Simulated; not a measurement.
**Geometry relaxation, with input and output: HF**

- system: HF
- method: RKS r2SCAN0-D4/def2-TZVP

Figures and captions count atoms from 1; the log counts them from 0 in places.

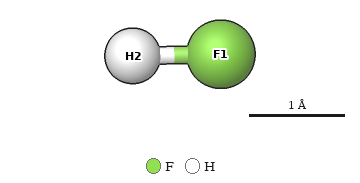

The starting structure (ball-and-stick view, seen at a tilt; atoms are numbered from 1 in the order of the input).

### The input
```yaml
crystal:
  periodic: [false, false, false]
  atoms:
    - { symbol: F, position_ang: [0.0, 0.0, 0.038811] }
    - { symbol: H, position_ang: [0.0, 0.0, 0.971189] }
basis:
  gaussian: { orbitals: def2-TZVP }
hamiltonian:
  xc: { name: r2SCAN0 }
  dispersion: d4
output:
  forces: true
relax:
  f_tol: 0.003
  max_steps: 120
```

Launched with:
```bash
dft run input.yaml --threads 1 --pin off --max-ram 2560MiB --backend cpu --events-out ev --progress --plain --runs-dir out
```

### What the program printed
```
The last accepted step is kept in [file] (removed where the run ends without a failure and the disk answers)
Engine: dft, aarch64-unknown-linux-gnu
Functional definition: r2SCAN0
  parameter a = 0.25
  parameter k0 = 0.174
  parameter k1 = 0.065
  parameter a1 = 4.9479
  exchange = (1 - a)*r2scan_x(k0 = k0, k1 = k1, a1 = a1) + a*exact_x
  correlation = r2scan_c
200 factors; their error is unknown
mean field evaluation 1: about -2731.5630 eV, gradient 3.1e1 eV
mean field evaluation 2: about -2730.8162 eV, gradient 4.0e1 eV
mean field evaluation 4: about -2732.8651 eV, gradient 1.5e-1 eV
mean field evaluation 8: about -2732.8781 eV, gradient 1.8e-3 eV
mean field -2732.87811460 eV, -100.4314183003 hartree, gradient 1.3e-5 eV, S^2 0.000000; 0 other end points of the search recorded, 0 dependent functions left out
the calculation of the forces begins
reference -2732.87811704 eV, -100.4314183900 hartree; 5, 5 occupied and 32, 32 virtual orbitals, 200 factors
relax step   1: F+E_penalty+E_count = -2732.87861792 eV  Δ(F+E_penalty+E_count) = +0.000e0 eV  max|allowed force component| = 1.015e0 eV/Å  Δτ_max = 0.0000 Å  (21 SCF iters, accepted)
these checks for a lower state are left out or cut short: starts, cluster_reference, orbital_swaps, neighbouring_geometries, increment
200 factors; their error is unknown
mean field evaluation 16: about -2732.8867 eV, gradient 1.9e-1 eV
mean field -2732.88669653 eV, -100.4317336802 hartree, gradient 2.3e-5 eV, S^2 0.000000; 0 other end points of the search recorded, 0 dependent functions left out
the calculation of the forces begins
reference -2732.88669892 eV, -100.4317337681 hartree; 5, 5 occupied and 32, 32 virtual orbitals, 200 factors
relax step   2: F+E_penalty+E_count = -2732.88719833 eV  Δ(F+E_penalty+E_count) = -8.580e-3 eV  max|allowed force component| = 2.105e-1 eV/Å  Δτ_max = 0.0069 Å  (25 SCF iters, accepted)
these checks for a lower state are left out or cut short: starts, cluster_reference, orbital_swaps, neighbouring_geometries, increment
200 factors; their error is unknown
mean field -2732.88705597 eV, -100.4317468896 hartree, gradient 2.3e-5 eV, S^2 0.000000; 0 other end points of the search recorded, 0 dependent functions left out
the calculation of the forces begins
reference -2732.88705835 eV, -100.4317469770 hartree; 5, 5 occupied and 32, 32 virtual orbitals, 200 factors
relax step   3: F+E_penalty+E_count = -2732.88755739 eV  Δ(F+E_penalty+E_count) = -3.591e-4 eV  max|allowed force component| = 9.617e-3 eV/Å  Δτ_max = 0.0018 Å  (25 SCF iters, accepted)
these checks for a lower state are left out or cut short: starts, cluster_reference, orbital_swaps, neighbouring_geometries, increment
200 factors; their error is unknown
mean field evaluation 32: about -2732.8870 eV, gradient 2.0e-1 eV
mean field -2732.88705613 eV, -100.4317468955 hartree, gradient 2.3e-5 eV, S^2 0.000000; 0 other end points of the search recorded, 0 dependent functions left out
the calculation of the forces begins
reference -2732.88705851 eV, -100.4317469829 hartree; 5, 5 occupied and 32, 32 virtual orbitals, 200 factors
relax step   4: F+E_penalty+E_count = -2732.88755758 eV  Δ(F+E_penalty+E_count) = -1.915e-7 eV  max|allowed force component| = 8.271e-3 eV/Å  Δτ_max = 0.0001 Å  (25 SCF iters, accepted)
these checks for a lower state are left out or cut short: starts, cluster_reference, orbital_swaps, neighbouring_geometries, increment
200 factors; their error is unknown
mean field -2732.88705669 eV, -100.4317469161 hartree, gradient 2.3e-5 eV, S^2 0.000000; 0 other end points of the search recorded, 0 dependent functions left out
the calculation of the forces begins
reference -2732.88705907 eV, -100.4317470035 hartree; 5, 5 occupied and 32, 32 virtual orbitals, 200 factors
relax step   5: F+E_penalty+E_count = -2732.88755813 eV  Δ(F+E_penalty+E_count) = -5.470e-7 eV  max|allowed force component| = 1.583e-6 eV/Å  Δτ_max = 0.0001 Å  (25 SCF iters, accepted)
200 factors; their error is unknown
mean field evaluation 64: about -2732.8871 eV, gradient 2.3e-5 eV
```

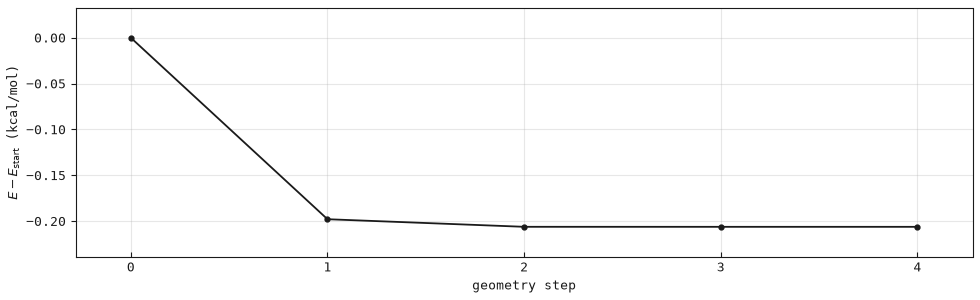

Progress of the relaxation, step by step (the first geometry is step 0 here and step 1 in the log). The largest moves after the best rigid fit, 0.009 Å, are those of F1 and H2. By element the largest moves are H 0.009 Å, F 0.009 Å. Among the contacts that change: F1–H2 0.932 → 0.915 Å. Over 4 geometry steps the energy falls by 0.21 kcal/mol. Largest force component: 1 eV/Å at the start, under 0.0001 eV/Å at the end. (Atoms are counted from 1 in the order of the input.)

```
mean field -2732.88705669 eV, -100.4317469161 hartree, gradient 2.3e-5 eV, S^2 0.000000; 1 other end points of the search recorded, 0 dependent functions left out
the calculation of the forces begins
reference -2732.88705907 eV, -100.4317470035 hartree; 5, 5 occupied and 32, 32 virtual orbitals, 200 factors
Total energy: -2732.88756051 eV, -100.4317654309 hartree
Atom 0 at    -0.000000     0.000000     0.047440 Å, force     0.000000     0.000000     0.000002 eV/Å
Atom 1 at     0.000000    -0.000000     0.962560 Å, force    -0.000000    -0.000000    -0.000002 eV/Å
Dipole moment:     0.000000     0.000000     0.403732 e Å
```

### Trajectory as extended XYZ (Å, eV, eV/Å), 5 frames, from step=1 to step=5
```
2
Properties=species:S:1:pos:R:3:forces:R:3 step=1 energy=-2732.87862
F     0.0000    0.0000    0.0388    0.0000   0.0000   1.0149
H     0.0000    0.0000    0.9712    0.0000   0.0000  -1.0149
2
Properties=species:S:1:pos:R:3:forces:R:3 step=2 energy=-2732.88720
F     0.0000    0.0000    0.0457    0.0000   0.0000   0.2105
H     0.0000    0.0000    0.9643    0.0000   0.0000  -0.2105
2
Properties=species:S:1:pos:R:3:forces:R:3 step=3 energy=-2732.88756
F     0.0000    0.0000    0.0475    0.0000   0.0000  -0.0096
H     0.0000    0.0000    0.9625    0.0000   0.0000   0.0096
2
Properties=species:S:1:pos:R:3:forces:R:3 step=4 energy=-2732.88756
F     0.0000    0.0000    0.0474    0.0000   0.0000   0.0083
H     0.0000    0.0000    0.9626    0.0000   0.0000  -0.0083
2
Properties=species:S:1:pos:R:3:forces:R:3 step=5 energy=-2732.88756
F     0.0000    0.0000    0.0474    0.0000   0.0000   0.0000
H     0.0000    0.0000    0.9626    0.0000   0.0000   0.0000
```

### Results in brief

| quantity | value |
| --- | --- |
| outcome | converged |
| total energy | −2732.8876 eV |
| mean-field energy | −2732.8871 eV |
| largest force (length of the vector) at the end | under 0.001 eV/Å |
| hardware | 1 thread of Arm Neoverse N1, 98 GiB of memory available, shared host |
| wall time | 4 s |
| peak memory | 0.083 GiB |
